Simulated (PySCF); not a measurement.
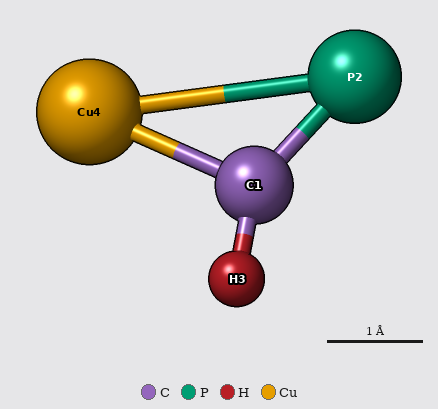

**Figure 1.** The input geometry (ball-and-stick view, seen at a tilt; atoms are numbered from 1 in the order of the input). Sticks mark near contacts. Bond lengths as drawn: Cu–P 2.84 Å, C–Cu 2.00 Å, C–H 1.07 Å and C–P 1.58 Å.

**Geometry relaxation of CHCuP (charge +1)**

CHCuP, charge +1, computed with PBE0-D3(BJ)/def2-SVP geometry optimisation, gas phase (PySCF 2.14.0).

### Input file
```
{"job": {"xc": "PBE0", "basis": "def2-SVP", "d3": "d3bj", "grid": 1, "kind": "geom"}, "charge": 1, "multiplicity": 1}
C     -0.145062     0.212277    -0.040243
P      1.391805    -0.102533     0.171003
H     -1.136801    -0.172924    -0.171812
Cu    -0.233251     2.210699    -0.073072
```

The first line tells a small driver script what to run in PySCF; the rest is the geometry in Å.

Launch command:
```bash
OMP_NUM_THREADS=1 python <driver script> task.json out
```

### What the program printed
```
step   0  E = -2019.46720681  max force = 0.024049
step   1  E = -2019.47378361  max force = 0.009712
step   2  E = -2019.47523166  max force = 0.007775
step   3  E = -2019.47505855  max force = 0.018259
step   4  E = -2019.47702455  max force = 0.001975
step   5  E = -2019.47708862  max force = 0.001293
step   6  E = -2019.47711766  max force = 0.000711
step   7  E = -2019.47712013  max force = 0.000295
optimisation converged
```

### Trajectory as extended XYZ (Å, eV, eV/Å), 8 frames, from step=0 to step=7
```
4
Properties=species:S:1:pos:R:3:forces:R:3 step=0 energy=-54952.50172
C    -0.1451    0.2123   -0.0402    1.2366  -0.0062   0.1648
P     1.3918   -0.1025    0.1710   -0.6173   0.7365  -0.0903
H    -1.1368   -0.1729   -0.1718   -1.0050  -0.1678  -0.1337
Cu   -0.2333    2.2107   -0.0731    0.3857  -0.5625   0.0592
4
Properties=species:S:1:pos:R:3:forces:R:3 step=1 energy=-54952.68068
C    -0.1619    0.1522   -0.0423   -0.0298  -0.1562  -0.0032
P     1.3984    0.0752    0.1698   -0.3756   0.4994  -0.0569
H    -1.1819   -0.2298   -0.1775    0.0445   0.0536   0.0073
Cu   -0.1780    2.1499   -0.0643    0.3610  -0.3969   0.0528
4
Properties=species:S:1:pos:R:3:forces:R:3 step=2 energy=-54952.72009
C    -0.1727    0.1426   -0.0436   -0.1612  -0.1731  -0.0201
P     1.3866    0.1128    0.1673   -0.1559   0.3998  -0.0264
H    -1.1913   -0.2386   -0.1782    0.0135   0.0182   0.0035
Cu   -0.1459    2.1306   -0.0598    0.3036  -0.2449   0.0429
4
Properties=species:S:1:pos:R:3:forces:R:3 step=3 energy=-54952.71538
C    -0.2219    0.0997   -0.0490   -0.0100  -0.1582  -0.0005
P     1.3328    0.2750    0.1554    0.4408  -0.6805   0.0661
H    -1.2355   -0.2863   -0.1799   -0.0102  -0.1002   0.0020
Cu    0.0012    2.0590   -0.0407   -0.4206   0.9389  -0.0676
4
Properties=species:S:1:pos:R:3:forces:R:3 step=4 energy=-54952.76887
C    -0.2003    0.1178   -0.0465   -0.0352  -0.1016  -0.0030
P     1.3604    0.1937    0.1609   -0.0428   0.0665  -0.0074
H    -1.2153   -0.2694   -0.1784    0.0063  -0.0177   0.0032
Cu   -0.0682    2.1053   -0.0502    0.0718   0.0528   0.0072
4
Properties=species:S:1:pos:R:3:forces:R:3 step=5 energy=-54952.77062
C    -0.2044    0.1142   -0.0467   -0.0146  -0.0665  -0.0008
P     1.3561    0.2020    0.1597   -0.0230   0.0215  -0.0037
H    -1.2183   -0.2755   -0.1777    0.0037  -0.0135   0.0027
Cu   -0.0569    2.1068   -0.0495    0.0339   0.0586   0.0017
4
Properties=species:S:1:pos:R:3:forces:R:3 step=6 energy=-54952.77141
C    -0.2090    0.1102   -0.0466    0.0000  -0.0190   0.0003
P     1.3510    0.2082    0.1582    0.0018  -0.0145   0.0010
H    -1.2219   -0.2825   -0.1761    0.0007  -0.0030   0.0020
Cu   -0.0436    2.1114   -0.0497   -0.0025   0.0366  -0.0033
4
Properties=species:S:1:pos:R:3:forces:R:3 step=7 energy=-54952.77147
C    -0.2098    0.1099   -0.0463    0.0010  -0.0072   0.0003
P     1.3502    0.2066    0.1581    0.0018  -0.0086   0.0012
H    -1.2228   -0.2827   -0.1752   -0.0009   0.0006   0.0016
Cu   -0.0410    2.1136   -0.0507   -0.0018   0.0151  -0.0031
```

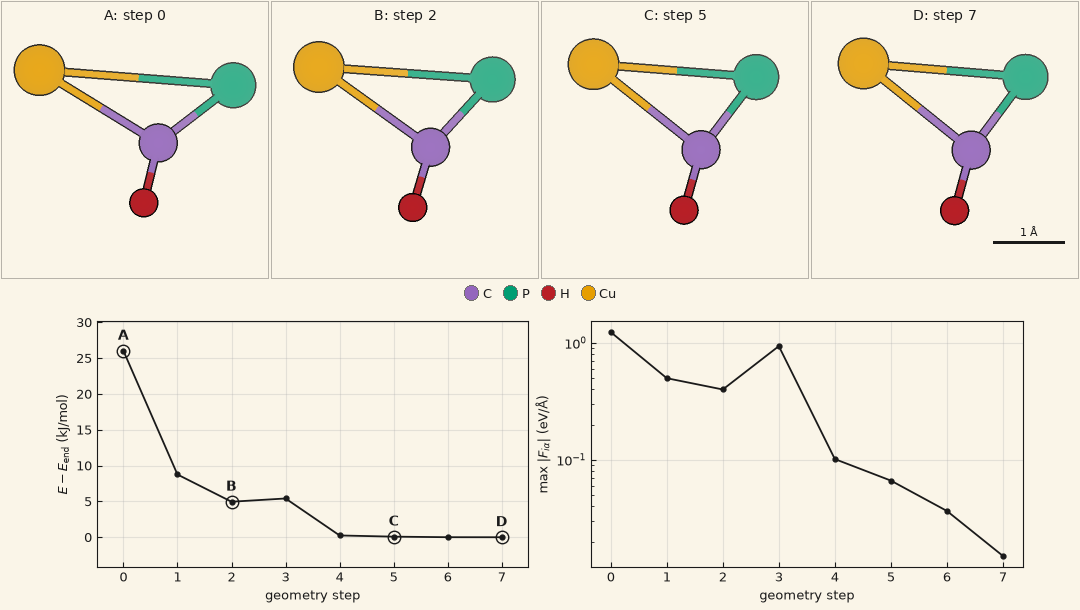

**Figure 2.** Frames of the relaxation (ball-and-stick view, seen at a tilt) above the curves, on which the letters mark them (steps are counted from 0).

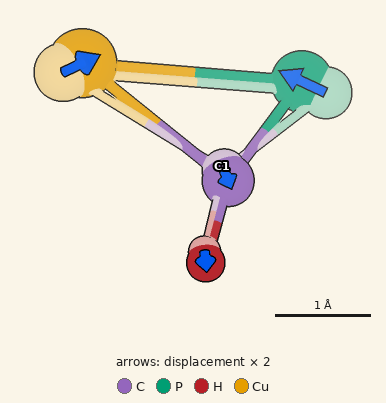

**Figure 3.** Start (faint) and end (solid) with the displacements as blue arrows, magnified 2 times (ball-and-stick view, seen at a tilt). The two geometries are laid on each other by the best rigid fit. Over 7 geometry steps the energy falls by 26.0 kJ/mol. Largest force component: 1.2 eV/Å at the start, 0.015 eV/Å at the end. The atom that moves furthest after the best rigid fit is P2 (0.28 Å). Largest moves by element: P 0.28 Å, Cu 0.25 Å, H 0.13 Å, C 0.12 Å. Distances before and after: P2–Cu4 2.838 → 2.370 Å, C1–H3 1.072 → 1.094 Å, C1–Cu4 2.001 → 2.011 Å, C1–P2 1.583 → 1.576 Å. Among the angles that change: P2–C1–Cu4 104.1° → 81.7°, P2–C1–H3 147.5° → 162.5°, C1–P2–Cu4 43.1° → 57.1°. (Atoms are counted from 1 in the order of the input.)

### Results in brief

| quantity | value |
| --- | --- |
| outcome | converged |
| total energy | −2019.477120 hartree |
| point group | Cs |
| hardware | 1 CPU thread, shared host |
| wall time | 19 s |
| peak memory | 0.4 GiB |

Hardware used: one thread of Arm Neoverse N1. The machine was shared with other jobs.
